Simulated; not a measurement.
# Stretching a chain: zigzag Ni chain

Runs of a zigzag Ni chain, by PBE; each point is a run of its own.

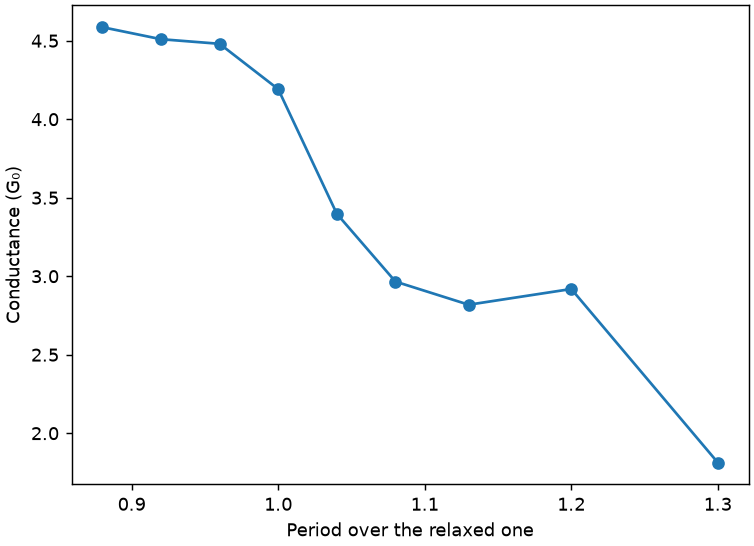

At the relaxed period the conductance is 4.19 G₀; squeezed to 0.88 of it the chain has 4.59 and drawn out to 1.30 it has 1.81. The atoms stay evenly spaced along the axis here, where a real chain might bend, pair up or break. The values count the open channels of a perfect chain, without contacts. Thermal smearing or an odd number of channels over both spins keeps some of them from being whole numbers.

| Period over the relaxed one | Conductance (G₀) |
| --- | --- |
| 0.88 | 4.59 |
| 0.92 | 4.51 |
| 0.96 | 4.48 |
| 1 | 4.19 |
| 1.04 | 3.40 |
| 1.08 | 2.97 |
| 1.13 | 2.82 |
| 1.2 | 2.92 |
| 1.3 | 1.81 |

Unless a measurement is named, the values are calculated.

Wall times in the study that this comes from, which may hold more runs than are used here (SCF and transmission, PBE, spin-polarised, Ni, 2 atoms, cutoff 420 eV), all on 4 threads of Arm Neoverse V1, shared host:

| k-mesh | wall time |
| --- | --- |
| 1×1×40 | 75 s |
| 1×1×38 | 74 s |
| 1×1×37 | 74 s |
| 1×1×35 | 73 s |
| 1×1×34 | 71 s |
| 1×1×33 | 91 s |
| 1×1×31 | 84 s |
| 1×1×29 | 47 s |
| 1×1×27 | 1.8 min |
